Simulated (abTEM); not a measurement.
# TiPt₃ along [001]: contrast against defocus

TiPt₃, cubic, space group Pm3̄m (No. 221); a = 3.946 Å. Simulated picture (abTEM, multislice) for a parallel beam of 200 keV electrons through 12 Å of crystal, with a spherical aberration of 2.0 µm and a 35 mrad aperture. Underfocus counts as positive. On the right, the intensity at the marked columns in five pictures at separate settings of the focus.

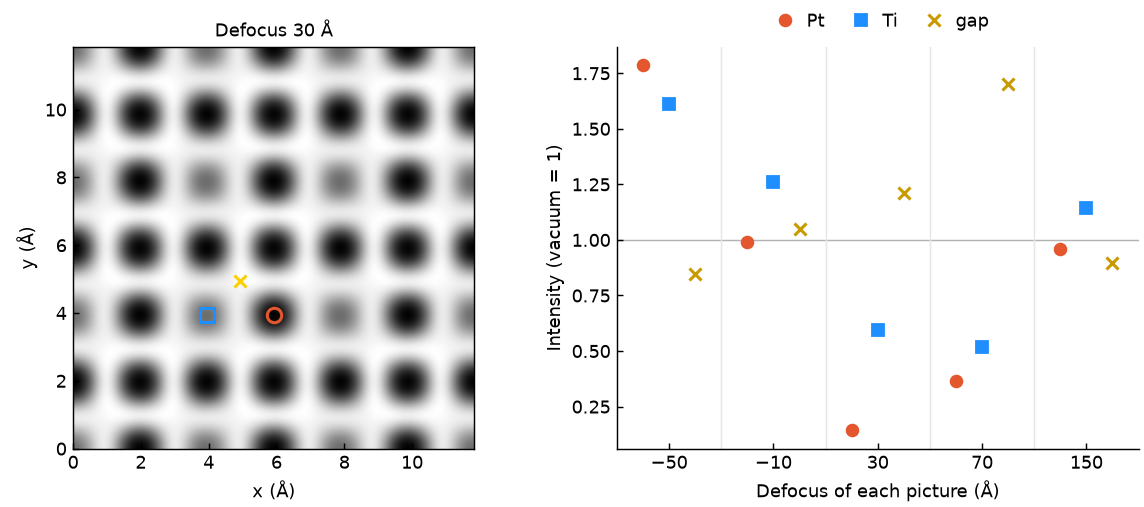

The Pt column is dark at a defocus of 30 Å (0.14 of the vacuum level) and bright at −50 Å (1.78). So a spot's brightness alone doesn't tell whether an atom sits there. In the picture shown, the darkest of these places is the Pt column (0.14) and the brightest the gap (1.21). Whether TiPt₃ takes this structure at room conditions isn't tested here.

Measured cost: 6.3 s on 1 thread of Arm Neoverse N1, shared host (abTEM, HRTEM image, TiPt3).
